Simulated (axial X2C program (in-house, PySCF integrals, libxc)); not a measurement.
**GaO: relativistic diatomic calculation**

System: GaO, single determinant with M_S = 1/2 and |Λ| = 0.
Method: HF, spin-free X2C-1e, Ga dyall-cv3z, O dyall-av3z (cores contracted) (axial X2C program (in-house, PySCF integrals, libxc)).

### Input file
```
{"zs": [31, 8], "q": 0, "bas": ["dyall-cv3z", "dyall-av3z"], "levels": ["PBE0", "HF", "PBE"], "cc": true, "r0": 1.74, "thr": -1.0, "nmax": 90, "npts": 10, "nst": 2, "ntry": 6}
```

The line is the task of a batch: nuclear charges, charge, bases, the levels to run, a first guess of the distance and further settings. This report covers HF without spin-orbit coupling. The log is that of the reference distance 1.704 Å.

The run was one of a batch that the task file lists, launched with:
```bash
python <driver script> task.json out
```

### Output
```
spin-free X2C-1e  HF
basis functions 162  fitting functions 908  grid points 5077
iter        total energy     max residual
   1      -2017.122487588     2.81e-01
   2      -2017.154387120     1.70e-02
   3      -2017.158228354     3.47e-02
   4      -2017.160663346     1.72e-02
   5      -2017.162131603     4.86e-03
   6      -2017.162676421     8.19e-03
   7      -2017.162894042     3.08e-03
   8      -2017.162934975     7.19e-04
   9      -2017.162944179     6.90e-04
  10      -2017.162945701     1.16e-04
  11      -2017.162946492     1.76e-04
  12      -2017.162946707     1.31e-04
  13      -2017.162946757     2.19e-05
  14      -2017.162946762     8.32e-06
  15      -2017.162946763     5.41e-06
  16      -2017.162946763     1.22e-06
converged
one-electron -2966.74219966  Coulomb 955.39378060  exact exchange -82.83092929  xc functional 0.00000000  nuclear repulsion 77.01640159
correlated 9  virtual 259  natural virtual 90  E(MP2) -0.271605128  MP2 remainder -0.007316185
iter   CCSD correlation   residual
   1     -0.266778012   1.51e-01
   2     -0.276766699   8.42e-02
   3     -0.283240153   5.14e-02
   4     -0.285254862   3.37e-02
   5     -0.288101930   2.11e-02
   6     -0.288618699   7.47e-03
   7     -0.288823701   2.76e-03
   8     -0.288863916   1.07e-03
   9     -0.288848418   4.20e-04
  10     -0.288856771   1.72e-04
  11     -0.288851172   7.22e-05
  12     -0.288851760   3.10e-05
  13     -0.288850618   1.61e-05
  14     -0.288849954   6.67e-06
  15     -0.288849771   2.91e-06
  16     -0.288849680   1.31e-06
  17     -0.288849656   6.67e-07
  18     -0.288849664   3.36e-07
(T) -0.013627506327102312  T1 0.1012  D1 0.2571  max T2 0.077
```

### The points of the curve

| R (Å) | E (hartree) | dipole (D; origin at the first atom, positive when the second is positive) | highest filled (eV) | lowest empty (eV) |
| --- | --- | --- | --- | --- |
| 1.482 | −2017.111137 | −3.83 | −10.83 | −0.51 |
| 1.551 | −2017.136684 | −2.98 | −10.52 | −0.06 |
| 1.602 | −2017.149558 | −2.78 | −10.45 | 0.18 |
| 1.653 | −2017.158001 | −2.79 | −10.46 | 0.36 |
| 1.704 | −2017.162947 | −2.91 | −10.51 | 0.51 |
| 1.764 | −2017.165317 | −3.13 | −10.61 | 0.63 |
| 1.823 | −2017.164951 | −3.42 | −10.72 | 0.72 |
| 1.900 | −2017.161650 | −3.84 | −10.88 | 0.76 |
| 1.994 | −2017.154828 | −4.41 | −10.99 | 0.62 |
| 2.130 | −2017.142043 | −5.32 | −10.40 | 0.42 |

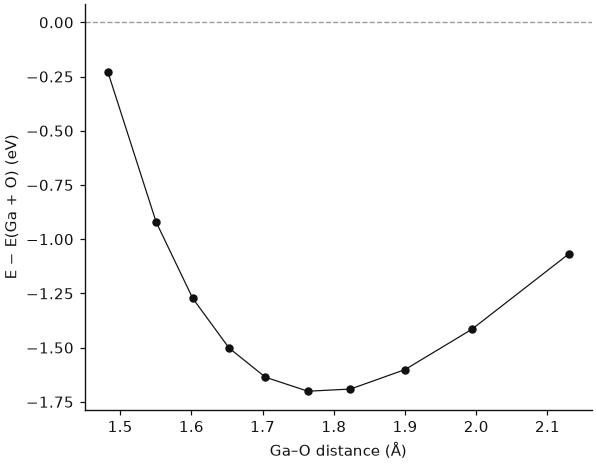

**Figure 1.** Energy at 10 bond lengths, for one set of occupations held fixed; the line joins the points. A polynomial of degree 6 through 9 points gives rₑ = 1.783 Å, ωₑ = 625.8 cm⁻¹, ωₑxₑ = 3.8 cm⁻¹ and Bₑ = 0.4082 cm⁻¹. The minimum lies 1.70 eV below Ga + O, each computed as one determinant at the same level.

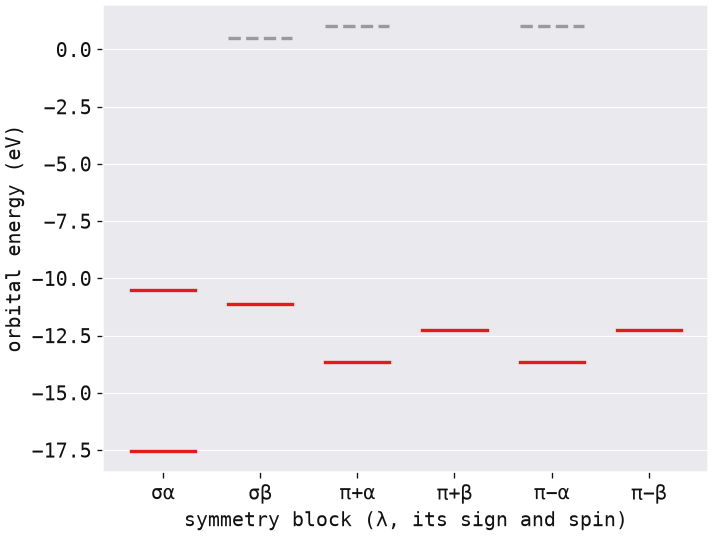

**Figure 2.** Orbital energies near the frontier at 1.70 Å, filled (solid) and empty (dashed); a label such as π−α means λ = −1 and α spin. The highest filled orbital (σα; 53 % Ga s, 27 % Ga p) lies at −10.51 eV, the lowest empty one (σβ; 41 % O p, 34 % Ga p) at 0.51 eV.

### Summary

- outcome: converged
- bond length rₑ: 1.783 Å
- ωₑ: 625.8 cm⁻¹
- energy at the minimum: −2017.16546 hartree
- depth below the fragments: 1.70 eV
- largest ⟨S²⟩ along the curve: 0.81
- hardware: 1 thread of AMD EPYC (Zen 5), 24 GiB of memory available, shared host
- wall time: 1.9 s
- peak memory: 0.57 GiB

### Remarks

Hartree–Fock lacks correlation, so it usually binds too weakly.
